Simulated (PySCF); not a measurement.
Input file:

```
{"job": {"kind": "nmr", "xc": "PBE0", "basis": "pcSseg-1"}, "charge": 0, "multiplicity": 1}
B      3.931632     0.205202    -0.590256
O      2.751513     0.611573    -0.238952
B      1.544726     0.959550     0.086373
C      0.308681     0.017372    -0.362424
C     -0.968723     0.703406    -0.288505
C     -2.025184     1.263985    -0.204966
C     -3.298164     1.950558    -0.115081
C      0.279970    -1.253303     0.516220
C     -0.737541    -2.270083     0.012656
H      4.393975     0.578867    -1.609643
H      4.529119    -0.527015     0.117046
H      1.372802     1.934254     0.727948
H      0.456779    -0.306793    -1.401504
H     -3.262322     2.702922     0.672973
H     -4.094381     1.241193     0.112069
H     -3.525479     2.442011    -1.061161
H      1.276333    -1.702425     0.520604
H      0.033776    -0.967552     1.541428
H     -0.477323    -2.609097    -0.988238
H     -1.727491    -1.821140    -0.023502
H     -0.771617    -3.136543     0.669728
```

Run with:

```sh
OMP_NUM_THREADS=1 python probes_run.py task.json out
```

Geometry: GFN2-xTB.

The calculation used PySCF 2.14.0, PBE0/pcSseg-1, SCF density, gas phase, non-relativistic.

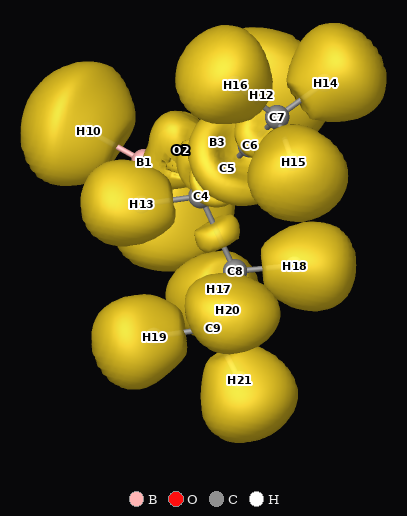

C6H12B2O (SMILES BOB[C@H](C#CC)CC). Isosurface of the ELF at 0.8 (yellow), seen at an oblique angle. Only the valence region is drawn (cores and ρ < 0.01 e/Å³ removed).

Question: Where are the electrons localised?

Answer: The ELF exceeds this value in one region between bonded B–C atoms (shared pairs), five regions between bonded C–C atoms (shared pairs), twelve regions around hydrogen nuclei and one region on O in which the atom's valence shell and bonds are merged.

Values along some short contacts:
C–C (1.20 Å): the ELF peaks at about 0.80 between the atoms; a multiple bond. B–O (1.30 Å): the ELF peaks at about 0.90 between the atoms (a polar covalent bond).

Run time: the PBE0/pcSseg-1 NMR shielding run behind this (21 atoms in its input) took 51 s on one thread of Intel Xeon Platinum 8488C, with a peak memory of 0.95 GiB. The host was shared with other jobs.
